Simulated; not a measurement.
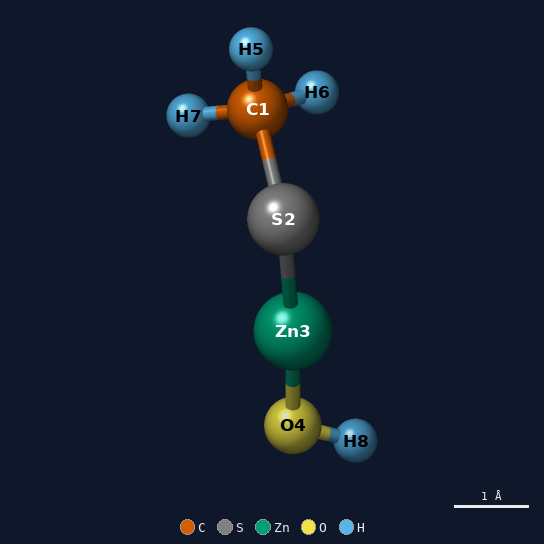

The geometry was computed by an optimisation with PBE0-D4/def2-TZVP. No frequency run is at hand to confirm it as a minimum.

What are the angles S2–C1–H5, S2–C1–H6, S2–C1–H7, H5–C1–H6, H5–C1–H7, H6–C1–H7, C1–S2–Zn3, S2–Zn3–O4, Zn3–O4–H8?

```json
{"angle": "S2–C1–H5", "degrees": "106.1"}
{"angle": "S2–C1–H6", "degrees": "111.8"}
{"angle": "S2–C1–H7", "degrees": "111.8"}
{"angle": "H5–C1–H6", "degrees": "108.5"}
{"angle": "H5–C1–H7", "degrees": "108.5"}
{"angle": "H6–C1–H7", "degrees": "110.0"}
{"angle": "C1–S2–Zn3", "degrees": "102.3"}
{"angle": "S2–Zn3–O4", "degrees": "176.2"}
{"angle": "Zn3–O4–H8", "degrees": "115.7"}
```

The PBE0-D4/def2-TZVP relaxation behind this (8 atoms in its input) took 35 s on 4 threads of Intel Xeon Platinum 8488C. The host was shared with other jobs. The program was a development build.
